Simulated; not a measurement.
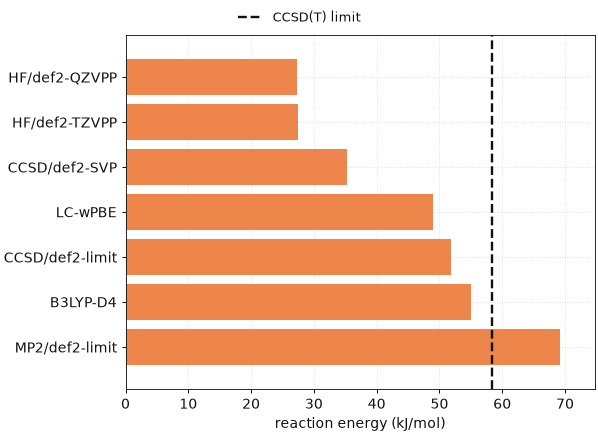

Electronic reaction energy of AlSiNH₆S (N[SiH2][S][AlH2]) + H₂ ([H][H]) → SiNH₅ (N[SiH3]) + AlH₃S ([AlH2][SH]) (SMILES in brackets) at several levels (functionals in def2-TZVPP unless a basis is named), isolated molecules at PBE0-D4 triple-zeta geometries, minima by their frequencies, no zero-point or thermal terms. The line is frozen-core CCSD(T) at the basis limit (MP2 extrapolated from triple and quadruple zeta, plus CCSD(T) less MP2 in a smaller set). No dispersion term is added to LC-wPBE. The distance of CCSD/def2-SVP to the limit includes basis error. The limit lies 6.1 kJ/mol from CCSD(T)/def2-TZVPP, so the line itself is uncertain by a part of that.

> What do zero-point energy and temperature add?

Zero-point change 8.5 kJ/mol; at 298.15 K and 1 bar the CCSD(T) limit plus thermal terms gives an enthalpy of reaction of 62.2 and a free energy of 49.9 kJ/mol (harmonic PBE0-D4 modes, ideal gas).

> Give the values.

```tsv
level	kJ/mol	less CCSD(T) limit
HF/def2-QZVPP	27.4	−31.0
HF/def2-TZVPP	27.5	−30.8
CCSD/def2-SVP	35.3	−23.1
LC-wPBE	49.0	−9.4
CCSD/def2-limit	51.9	−6.4
B3LYP-D4	55.0	−3.3
MP2/def2-limit	69.2	10.8
CCSD(T) limit	58.3	0.0
```

Known limits of this run: one conformer of each flexible molecule.
